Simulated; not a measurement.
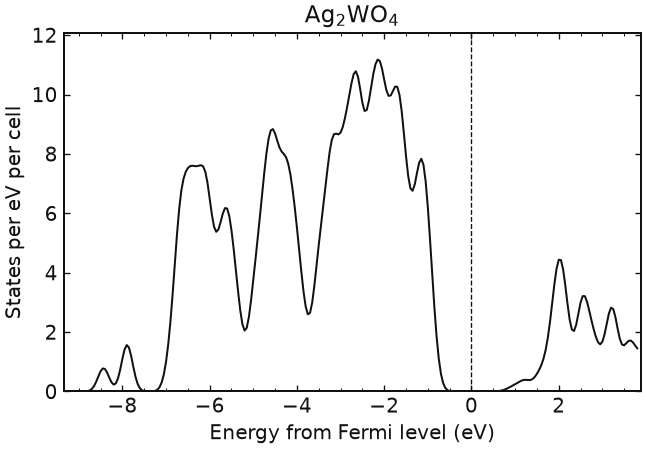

Density of states. Energies are counted from the Fermi level. The curve is built from the levels of the k mesh with Gaussians 0.3 eV wide, which also blur the band edges.

The input:

```
crystal:
  lattice:
    - [5.4563784286, -1.9094221329, 0.0258944877]
    - [5.4563784286, 1.9094221329, 0.0258944877]
    - [-2.3804286797, 0.0, 5.1769467627]
  atoms:
    - { symbol: Ag, position: [0.53240591, 0.53240591, 0.369734423] }
    - { symbol: Ag, position: [1.1045469867, 1.1045469867, 1.0232522641] }
    - { symbol: W, position: [0.3320781739, 0.3320781739, 0.7446447671] }
    - { symbol: O, position: [0.5018851448, 0.5018851448, 0.7526435517] }
    - { symbol: O, position: [0.1707739685, 0.1707739685, 0.4621366334] }
    - { symbol: O, position: [0.3224896025, 0.3224896025, 0.050833095] }
    - { symbol: O, position: [0.8317943435, 0.8317943435, 0.7251052658] }
kpoints:
  mp_grid: { grid: [8, 8, 6] }
  band_path:
    path:
      - [0.0, 0.0, 0.0]
      - [-0.2869265987, 0.2869265987, 0.0]
      - [0.2869265987, 0.7130734013, 0.0]
      - [0.5, 0.5, 0.0]
      - [0.5, 0.5, -0.5]
      - [0.2576865403, 0.7423134597, -0.5]
      - [-0.2576865403, 0.2576865403, -0.5]
      - [0.0, 0.0, -0.5]
      - [0.0, 0.5, -0.5]
    npoints: 1
hamiltonian:
  xc: r2scan
  dispersion: rvv10
scf:
  occupations: { method: fermi_dirac, width: 0.03 }
  n_extra_bands: 5
output:
  forces: true
  stress: true
  eigenvalues: true
```

Command:
```bash
dft run input.yaml --threads 4 --pin off --max-ram 4608MiB --backend cpu --events-out ev --progress --plain --runs-dir out
```

**Is there a gap at the Fermi level, and how wide?**

There is a gap; over the k points computed it is 1.58 eV.

**How wide is the upper valence band?**

The upper group of valence states starts about 7.6 eV under the valence-band top (which lies at −0.8 eV on this axis), with a gap beneath it; it holds about 44 electrons a cell.

Spin-orbit coupling is left out, which matters for W.

Cost: the r2SCAN+rVV10 single point behind this (7 atoms in its input) took 47 s (wall time) on 4 threads of Arm Neoverse V1, with a peak memory of 1.1 GiB. The host was shared, and the program was a development build.
